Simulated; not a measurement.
## Geometry relaxation of CH$_{4}$GaO$_{2}$

System: CH$_{4}$GaO$_{2}$, multiplicity 2.
Method: r2SCAN/def2-SVP, UKS.

Figures and captions count atoms from 1; the log counts them from 0 in places.

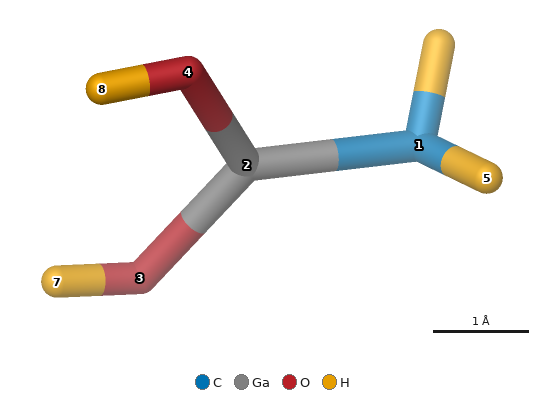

*The structure as given in the input (stick view, seen at a tilt; atoms are numbered from 1 in the order of the input). Sticks mark near contacts.*

Bond lengths as drawn: C–Ga 1.94 Å, C–H 1.09 Å, Ga–O 1.79 Å and H–O 0.96 Å.

Input file
```yaml
crystal:
  periodic: [false, false, false]
  atoms:
    - {symbol: C, position_ang: [0.139500, 0.740600, -1.385600]}
    - {symbol: Ga, position_ang: [-0.022300, -0.180400, 0.314900]}
    - {symbol: O, position_ang: [0.237900, -1.947500, 0.443200]}
    - {symbol: O, position_ang: [-0.435700, 0.706800, 1.814800]}
    - {symbol: H, position_ang: [1.005300, 1.404900, -1.368100]}
    - {symbol: H, position_ang: [-0.746600, 1.349900, -1.568800]}
    - {symbol: H, position_ang: [0.141200, -2.314500, 1.323600]}
    - {symbol: H, position_ang: [-0.490700, 0.169600, 2.607000]}
basis:
  gaussian:
    orbitals: def2-SVP
magnetization:
  spin_polarized: true
  initial_magnetization: 1
hamiltonian:
  xc: {name: r2SCAN}
relax: {}
```

Launch command:
```bash
dft run in.yaml --threads 1 --pin off --max-ram 3480MiB --events-out events.jsonl --progress --plain --runs-dir runs
```

What the program printed
```
The last accepted step is kept in runs//last_step.txt (removed where the run ends without a failure and the disk answers)
Functional definition: r2SCAN
  name "r2SCAN"
  parameter k0 = 0.174
  parameter k1 = 0.065
  parameter a1 = 4.9479
  exchange = r2scan_x(k0 = k0, k1 = k1, a1 = a1)
  correlation = r2scan_c
1031 factors; their error is unknown
mean field evaluation 1: about -57547.0341 eV, gradient 6.0e1 eV
mean field evaluation 2: about -57509.4038 eV, gradient 1.1e2 eV
mean field evaluation 4: about -57560.0355 eV, gradient 6.5e0 eV
mean field evaluation 8: about -57560.2553 eV, gradient 8.0e-2 eV
mean field evaluation 16: about -57560.2146 eV, gradient 9.9e-5 eV
mean field -57560.21455254 eV, -2115.2988690910 hartree, gradient 2.4e-5 eV, S^2 0.755390; 0 other end points of the search recorded, 0 dependent functions left out
the calculation of the forces begins
reference -57560.21456594 eV, -2115.2988695835 hartree; 29, 28 occupied and 65, 66 virtual orbitals, 1031 factors
relax step   1: F+E_penalty+E_count = -57560.21455254 eV  Δ(F+E_penalty+E_count) = +0.000e0 eV  max|allowed force component| = 1.568e0 eV/Å  Δτ_max = 0.0000 Å  (31 SCF iters, accepted)
these checks for a lower state are left out or cut short: starts, cluster_reference, orbital_swaps, neighbouring_geometries, increment
1031 factors; their error is unknown
mean field -57560.39213349 eV, -2115.3053950708 hartree, gradient 2.6e-5 eV, S^2 0.756778; 0 other end points of the search recorded, 0 dependent functions left out
the calculation of the forces begins
reference -57560.39214717 eV, -2115.3053955735 hartree; 29, 28 occupied and 65, 66 virtual orbitals, 1031 factors
relax step   2: F+E_penalty+E_count = -57560.39213349 eV  Δ(F+E_penalty+E_count) = -1.776e-1 eV  max|allowed force component| = 1.720e0 eV/Å  Δτ_max = 0.1931 Å  (39 SCF iters, accepted)
these checks for a lower state are left out or cut short: starts, cluster_reference, orbital_swaps, neighbouring_geometries, increment
1031 factors; their error is unknown
mean field evaluation 32: about -57560.5010 eV, gradient 1.2e-5 eV
mean field -57560.50104906 eV, -2115.3093976440 hartree, gradient 1.7e-5 eV, S^2 0.756778; 0 other end points of the search recorded, 0 dependent functions left out
the calculation of the forces begins
reference -57560.50106269 eV, -2115.3093981449 hartree; 29, 28 occupied and 65, 66 virtual orbitals, 1031 factors
relax step   3: F+E_penalty+E_count = -57560.50104906 eV  Δ(F+E_penalty+E_count) = -1.089e-1 eV  max|allowed force component| = 6.543e-1 eV/Å  Δτ_max = 0.0986 Å  (36 SCF iters, accepted)
these checks for a lower state are left out or cut short: starts, cluster_reference, orbital_swaps, neighbouring_geometries, increment
1031 factors; their error is unknown
mean field -57560.53773366 eV, -2115.3107457782 hartree, gradient 2.5e-5 eV, S^2 0.756420; 0 other end points of the search recorded, 0 dependent functions left out
the calculation of the forces begins
reference -57560.53774714 eV, -2115.3107462738 hartree; 29, 28 occupied and 65, 66 virtual orbitals, 1031 factors
relax step   4: F+E_penalty+E_count = -57560.53773366 eV  Δ(F+E_penalty+E_count) = -3.668e-2 eV  max|allowed force component| = 2.857e-1 eV/Å  Δτ_max = 0.2000 Å  (35 SCF iters, accepted)
these checks for a lower state are left out or cut short: starts, cluster_reference, orbital_swaps, neighbouring_geometries, increment
1031 factors; their error is unknown
mean field -57560.56586086 eV, -2115.3117794339 hartree, gradient 2.6e-5 eV, S^2 0.756226; 0 other end points of the search recorded, 0 dependent functions left out
the calculation of the forces begins
reference -57560.56587429 eV, -2115.3117799271 hartree; 29, 28 occupied and 65, 66 virtual orbitals, 1031 factors
relax step   5: F+E_penalty+E_count = -57560.56586086 eV  Δ(F+E_penalty+E_count) = -2.813e-2 eV  max|allowed force component| = 2.161e-1 eV/Å  Δτ_max = 0.2000 Å  (35 SCF iters, accepted)
these checks for a lower state are left out or cut short: starts, cluster_reference, orbital_swaps, neighbouring_geometries, increment
1031 factors; their error is unknown
mean field -57560.57433315 eV, -2115.3120907845 hartree, gradient 1.5e-5 eV, S^2 0.756254; 0 other end points of the search recorded, 0 dependent functions left out
the calculation of the forces begins
reference -57560.57434655 eV, -2115.3120912773 hartree; 29, 28 occupied and 65, 66 virtual orbitals, 1031 factors
relax step   6: F+E_penalty+E_count = -57560.57433315 eV  Δ(F+E_penalty+E_count) = -8.472e-3 eV  max|allowed force component| = 7.505e-1 eV/Å  Δτ_max = 0.1951 Å  (35 SCF iters, accepted)
these checks for a lower state are left out or cut short: starts, cluster_reference, orbital_swaps, neighbouring_geometries, increment
1031 factors; their error is unknown
mean field -57560.62244476 eV, -2115.3138588537 hartree, gradient 1.8e-5 eV, S^2 0.755926; 0 other end points of the search recorded, 0 dependent functions left out
the calculation of the forces begins
reference -57560.62245816 eV, -2115.3138593463 hartree; 29, 28 occupied and 65, 66 virtual orbitals, 1031 factors
relax step   7: F+E_penalty+E_count = -57560.62244476 eV  Δ(F+E_penalty+E_count) = -4.811e-2 eV  max|allowed force component| = 1.407e-1 eV/Å  Δτ_max = 0.1999 Å  (35 SCF iters, accepted)
these checks for a lower state are left out or cut short: starts, cluster_reference, orbital_swaps, neighbouring_geometries, increment
1031 factors; their error is unknown
mean field evaluation 64: about -57560.6386 eV, gradient 2.6e-1 eV
mean field -57560.63975186 eV, -2115.3144948779 hartree, gradient 2.6e-5 eV, S^2 0.755842; 0 other end points of the search recorded, 0 dependent functions left out
the calculation of the forces begins
reference -57560.63976528 eV, -2115.3144953711 hartree; 29, 28 occupied and 65, 66 virtual orbitals, 1031 factors
relax step   8: F+E_penalty+E_count = -57560.63975186 eV  Δ(F+E_penalty+E_count) = -1.731e-2 eV  max|allowed force component| = 1.033e-1 eV/Å  Δτ_max = 0.1998 Å  (35 SCF iters, accepted)
these checks for a lower state are left out or cut short: starts, cluster_reference, orbital_swaps, neighbouring_geometries, increment
1031 factors; their error is unknown
mean field -57560.63146837 eV, -2115.3141904652 hartree, gradient 1.3e-5 eV, S^2 0.755779; 0 other end points of the search recorded, 0 dependent functions left out
the calculation of the forces begins
reference -57560.63148176 eV, -2115.3141909574 hartree; 29, 28 occupied and 65, 66 virtual orbitals, 1031 factors
relax step   9: F+E_penalty+E_count = -57560.63146837 eV  Δ(F+E_penalty+E_count) = +8.283e-3 eV  max|allowed force component| = 2.801e-1 eV/Å  Δτ_max = 0.0833 Å  (37 SCF iters, rejected (line search))
these checks for a lower state are left out or cut short: starts, cluster_reference, orbital_swaps, neighbouring_geometries, increment
1031 factors; their error is unknown
mean field -57560.64215618 eV, -2115.3145832351 hartree, gradient 1.7e-5 eV, S^2 0.755827; 0 other end points of the search recorded, 0 dependent functions left out
the calculation of the forces begins
reference -57560.64216960 eV, -2115.3145837283 hartree; 29, 28 occupied and 65, 66 virtual orbitals, 1031 factors
relax step  10: F+E_penalty+E_count = -57560.64215618 eV  Δ(F+E_penalty+E_count) = -2.404e-3 eV  max|allowed force component| = 5.118e-2 eV/Å  Δτ_max = 0.0417 Å  (36 SCF iters, accepted)
these checks for a lower state are left out or cut short: starts, cluster_reference, orbital_swaps, neighbouring_geometries, increment
1031 factors; their error is unknown
mean field -57560.64390925 eV, -2115.3146476592 hartree, gradient 2.2e-5 eV, S^2 0.755808; 0 other end points of the search recorded, 0 dependent functions left out
the calculation of the forces begins
reference -57560.64392267 eV, -2115.3146481525 hartree; 29, 28 occupied and 65, 66 virtual orbitals, 1031 factors
relax step  11: F+E_penalty+E_count = -57560.64390925 eV  Δ(F+E_penalty+E_count) = -1.753e-3 eV  max|allowed force component| = 4.256e-2 eV/Å  Δτ_max = 0.0756 Å  (35 SCF iters, accepted)
these checks for a lower state are left out or cut short: starts, cluster_reference, orbital_swaps, neighbouring_geometries, increment
1031 factors; their error is unknown
mean field evaluation 96: about -57560.6443 eV, gradient 2.1e-5 eV
mean field -57560.64428577 eV, -2115.3146614960 hartree, gradient 2.1e-5 eV, S^2 0.755808; 0 other end points of the search recorded, 0 dependent functions left out
the calculation of the forces begins
reference -57560.64429920 eV, -2115.3146619895 hartree; 29, 28 occupied and 65, 66 virtual orbitals, 1031 factors
relax step  12: F+E_penalty+E_count = -57560.64428577 eV  Δ(F+E_penalty+E_count) = -3.765e-4 eV  max|allowed force component| = 1.480e-3 eV/Å  Δτ_max = 0.0157 Å  (35 SCF iters, accepted)
```

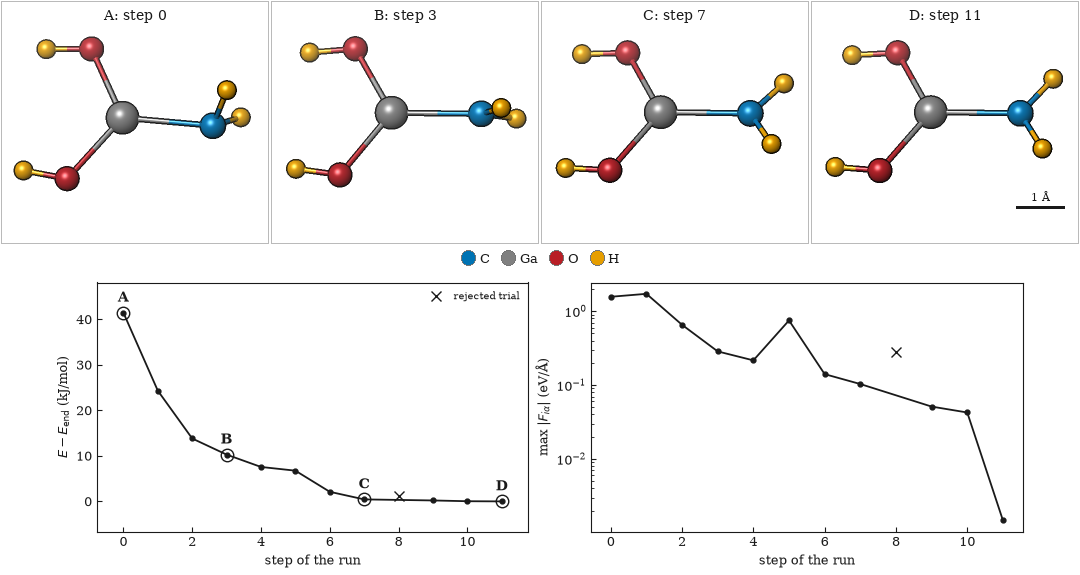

*Frames of the relaxation (ball-and-stick view, seen at a tilt) above the curves, on which the letters mark them (the first geometry is step 0 here and step 1 in the log).*

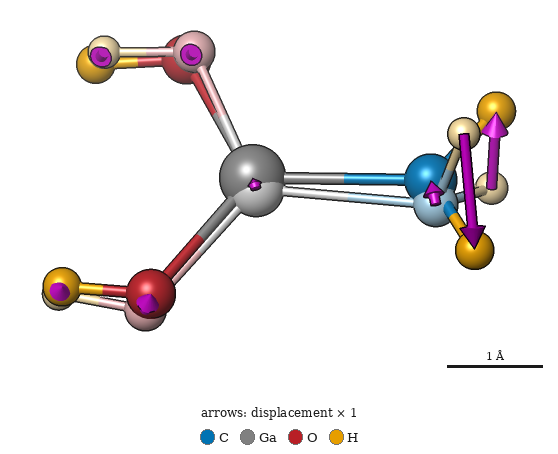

*Start (faint) and end (solid) with the displacements as pink arrows, at true length (ball-and-stick view, seen at a tilt). The two geometries are laid on each other by the best rigid fit.*

The largest move after the best rigid fit is that of H5, 1.24 Å. Largest moves by element: H 1.24 Å, O 0.30 Å, C 0.28 Å, Ga 0.13 Å. Among the contacts that change: C1–Ga2 1.941 → 1.909 Å, O3–H7 0.959 → 0.965 Å. Among the angles that change: Ga2–C1–H5 109.9° → 122.3°, H5–C1–H6 107.9° → 115.3°, O3–Ga2–O4 117.5° → 119.7°. Over 11 geometry steps the energy falls by 41.5 kJ/mol. The largest force component goes from 1.6 to 0.0015 eV/Å. The line search rejected the trial step at point 8 (counted from 0) and went back. (Atoms are counted from 1 in the order of the input.)

```
1031 factors; their error is unknown
mean field -57560.64428577 eV, -2115.3146614960 hartree, gradient 2.1e-5 eV, S^2 0.755808; 1 other end points of the search recorded, 0 dependent functions left out
the calculation of the forces begins
reference -57560.64429920 eV, -2115.3146619895 hartree; 29, 28 occupied and 65, 66 virtual orbitals, 1031 factors
Total energy: -57560.64429920 eV, -2115.3146619895 hartree
Atom 0 at     0.119156     0.930188    -1.180941 Å, force    -0.000176    -0.000647     0.000460 eV/Å
Atom 1 at    -0.035554    -0.102038     0.417592 Å, force    -0.000268     0.000264    -0.000458 eV/Å
Atom 2 at     0.578401    -1.780873     0.465044 Å, force     0.000112     0.000312     0.000608 eV/Å
Atom 3 at    -0.795267     0.604761     1.873956 Å, force     0.000817    -0.001134     0.000055 eV/Å
Atom 4 at     0.586998     0.536413    -2.089504 Å, force    -0.001118    -0.000518    -0.000975 eV/Å
Atom 5 at    -0.253741     1.957333    -1.253952 Å, force     0.001213     0.001031     0.000659 eV/Å
Atom 6 at     0.462424    -2.239865     1.305735 Å, force     0.000901     0.000022    -0.000134 eV/Å
Atom 7 at    -0.833816     0.023480     2.643070 Å, force    -0.001480     0.000671    -0.000215 eV/Å
Dipole moment:    -0.017494    -0.119642     0.185308 e Å
```

Trajectory as extended XYZ (Å, eV, eV/Å), 12 frames, from step=1 to step=12
```
8
Properties=species:S:1:pos:R:3:forces:R:3 step=1 energy=-57560.21455
C     0.1395    0.7406   -1.3856   -0.2064   0.5062   1.5682
Ga   -0.0223   -0.1804    0.3149    0.0612  -0.5185  -0.2853
O     0.2379   -1.9475    0.4432    0.0268   0.1693  -0.2642
O    -0.4357    0.7068    1.8148    0.0136   0.2964  -0.3790
H     1.0053    1.4049   -1.3681    0.5056  -0.0410  -0.5602
H    -0.7466    1.3499   -1.5688   -0.3648  -0.0498  -0.6535
H     0.1412   -2.3145    1.3236   -0.0289  -0.1426   0.3090
H    -0.4907    0.1696    2.6070   -0.0071  -0.2200   0.2650
8
Properties=species:S:1:pos:R:3:forces:R:3 step=2 energy=-57560.39213
C     0.1182    0.8370   -1.2566    0.2032   1.7197  -0.7185
Ga   -0.0341   -0.1854    0.3799    0.0556   0.0407  -0.2898
O     0.2431   -1.9530    0.4570    0.0011   0.1429  -0.1185
O    -0.4546    0.6804    1.8880   -0.0084   0.0237  -0.0496
H     1.0756    1.4024   -1.5479   -1.0715  -1.0101   0.4304
H    -0.7651    1.3728   -1.7439    0.8440  -0.8776   0.6033
H     0.1473   -2.3507    1.3299   -0.0121   0.0066   0.0628
H    -0.5019    0.1258    2.6747   -0.0119  -0.0460   0.0799
8
Properties=species:S:1:pos:R:3:forces:R:3 step=3 energy=-57560.50105
C     0.1163    0.9118   -1.2042    0.1978   0.5958  -0.5985
Ga   -0.0287   -0.1388    0.4025   -0.0192   0.0968  -0.1251
O     0.2488   -1.9062    0.4237    0.0137   0.0579  -0.0338
O    -0.4669    0.6758    1.9353    0.0073  -0.0467  -0.0072
H     1.0880    1.3161   -1.5939   -0.6543  -0.4026   0.3298
H    -0.7619    1.3035   -1.7736    0.4647  -0.3179   0.4151
H     0.1470   -2.3294    1.2850   -0.0015   0.0164   0.0104
H    -0.5140    0.0966    2.7061   -0.0083   0.0003   0.0094
8
Properties=species:S:1:pos:R:3:forces:R:3 step=4 energy=-57560.53773
C     0.1187    0.9344   -1.2029    0.1506   0.1088  -0.1429
Ga   -0.0309   -0.1044    0.3953   -0.0049   0.0364   0.0342
O     0.3090   -1.8576    0.4265    0.0220  -0.0659   0.0063
O    -0.5200    0.6446    1.9438   -0.0351   0.0105   0.0414
H     1.0896    1.1390   -1.6868   -0.2857  -0.0735   0.0622
H    -0.7559    1.3981   -1.6802    0.1377  -0.0024   0.0306
H     0.1696   -2.2591    1.2935    0.0262  -0.0417  -0.0149
H    -0.5514    0.0345    2.6919   -0.0107   0.0279  -0.0168
8
Properties=species:S:1:pos:R:3:forces:R:3 step=5 energy=-57560.56586
C     0.1171    0.9327   -1.1959    0.1098   0.0641  -0.1123
Ga   -0.0334   -0.1023    0.4022   -0.0203  -0.0463   0.0859
O     0.3732   -1.8448    0.4271    0.0171   0.0019   0.0455
O    -0.5950    0.6439    1.9292   -0.0141  -0.0332   0.0201
H     1.0463    0.9706   -1.7856   -0.2161  -0.0295   0.0365
H    -0.7095    1.5505   -1.5705    0.1152   0.0062   0.0167
H     0.2361   -2.2719    1.2829    0.0247   0.0046  -0.0452
H    -0.6063    0.0507    2.6918   -0.0164   0.0323  -0.0472
8
Properties=species:S:1:pos:R:3:forces:R:3 step=6 energy=-57560.57433
C     0.1161    0.9335   -1.1888    0.1772   0.2956  -0.5627
Ga   -0.0375   -0.1022    0.4098   -0.0127  -0.0875   0.1212
O     0.4377   -1.8310    0.4319   -0.0117   0.0692   0.0661
O    -0.6604    0.6423    1.9166    0.0112  -0.0764  -0.0278
H     0.9881    0.8121   -1.8835   -0.7505   0.1370   0.4231
H    -0.6498    1.6959   -1.4691    0.5805  -0.4164   0.1050
H     0.2978   -2.2841    1.2742    0.0219   0.0490  -0.0658
H    -0.6635    0.0629    2.6899   -0.0157   0.0296  -0.0591
8
Properties=species:S:1:pos:R:3:forces:R:3 step=7 energy=-57560.62245
C     0.1175    0.9295   -1.1826    0.0309   0.0837  -0.1407
Ga   -0.0366   -0.1034    0.4148   -0.0028  -0.0168   0.0274
O     0.4951   -1.8107    0.4430    0.0138   0.0024   0.0178
O    -0.7139    0.6292    1.8990   -0.0149  -0.0129   0.0036
H     0.8503    0.6946   -1.9680   -0.1343   0.0059   0.0756
H    -0.5146    1.8066   -1.3797    0.1070  -0.0719   0.0364
H     0.3576   -2.2705    1.2804    0.0131   0.0077  -0.0084
H    -0.7269    0.0541    2.6740   -0.0127   0.0019  -0.0116
8
Properties=species:S:1:pos:R:3:forces:R:3 step=8 energy=-57560.63975
C     0.1193    0.9290   -1.1820   -0.0113   0.0008   0.0260
Ga   -0.0370   -0.1036    0.4194    0.0242   0.0578  -0.1033
O     0.5620   -1.7859    0.4605    0.0188  -0.0085  -0.0521
O    -0.7751    0.6107    1.8804   -0.0240   0.0604  -0.0241
H     0.7008    0.5878   -2.0464   -0.0415   0.0100   0.0176
H    -0.3674    1.9049   -1.2956    0.0430  -0.0257  -0.0057
H     0.4044   -2.2565    1.2862    0.0062  -0.0465   0.0702
H    -0.7784    0.0429    2.6585   -0.0154  -0.0484   0.0714
8
Properties=species:S:1:pos:R:3:forces:R:3 step=9 energy=-57560.63147 accepted=F
C     0.1095    0.9532   -1.1730    0.1414  -0.2564  -0.0935
Ga   -0.0261   -0.1058    0.4044   -0.1352  -0.0027   0.2547
O     0.5787   -1.7941    0.4752   -0.0399   0.1365   0.0088
O    -0.8052    0.5939    1.8625    0.1023  -0.2801   0.1965
H     0.6302    0.5528   -2.0462    0.0439   0.0132  -0.1444
H    -0.3010    1.9549   -1.3020   -0.0835   0.1366   0.0941
H     0.4182   -2.2423    1.3165    0.0179   0.0452  -0.0723
H    -0.7757    0.0169    2.6437   -0.0468   0.2079  -0.2439
8
Properties=species:S:1:pos:R:3:forces:R:3 step=10 energy=-57560.64216
C     0.1193    0.9299   -1.1816   -0.0041   0.0030   0.0047
Ga   -0.0363   -0.1030    0.4182    0.0112   0.0302  -0.0512
O     0.5653   -1.7854    0.4615    0.0087  -0.0030  -0.0226
O    -0.7809    0.6090    1.8786   -0.0104   0.0269  -0.0122
H     0.6659    0.5705   -2.0609   -0.0289   0.0073   0.0147
H    -0.3325    1.9233   -1.2823    0.0283  -0.0189  -0.0005
H     0.4242   -2.2505    1.2941    0.0064  -0.0226   0.0327
H    -0.7965    0.0356    2.6534   -0.0113  -0.0229   0.0343
8
Properties=species:S:1:pos:R:3:forces:R:3 step=11 energy=-57560.64391
C     0.1185    0.9313   -1.1807    0.0169   0.0039  -0.0119
Ga   -0.0300   -0.0996    0.4186   -0.0426  -0.0129   0.0192
O     0.5739   -1.7827    0.4640    0.0080   0.0123   0.0139
O    -0.7994    0.6028    1.8733    0.0260  -0.0164   0.0010
H     0.6002    0.5407   -2.0834   -0.0048   0.0015  -0.0049
H    -0.2670    1.9534   -1.2614    0.0020  -0.0050   0.0078
H     0.4549   -2.2411    1.3049    0.0021   0.0063  -0.0127
H    -0.8224    0.0246    2.6457   -0.0077   0.0103  -0.0124
8
Properties=species:S:1:pos:R:3:forces:R:3 step=12 energy=-57560.64429
C     0.1192    0.9302   -1.1809   -0.0002  -0.0006   0.0005
Ga   -0.0356   -0.1020    0.4176   -0.0003   0.0003  -0.0005
O     0.5784   -1.7809    0.4650    0.0001   0.0003   0.0006
O    -0.7953    0.6048    1.8740    0.0008  -0.0011   0.0001
H     0.5870    0.5364   -2.0895   -0.0011  -0.0005  -0.0010
H    -0.2537    1.9573   -1.2540    0.0012   0.0010   0.0007
H     0.4624   -2.2399    1.3057    0.0009   0.0000  -0.0001
H    -0.8338    0.0235    2.6431   -0.0015   0.0007  -0.0002
```

Key numbers

| quantity | value |
| --- | --- |
| outcome | converged |
| total energy | −2115.314662 hartree |
| basis functions | 94 |
| largest force | 0.002 eV/Å |
| ⟨S²⟩ | 0.756 |
| SCF solution under orbital rotations | stable |
| dipole moment | 1.06 D |
| hardware | 1 thread of Arm Neoverse V2, 128 GiB of memory available, shared host |
| wall time | 2.5 min |
| peak memory | 0.2 GiB |
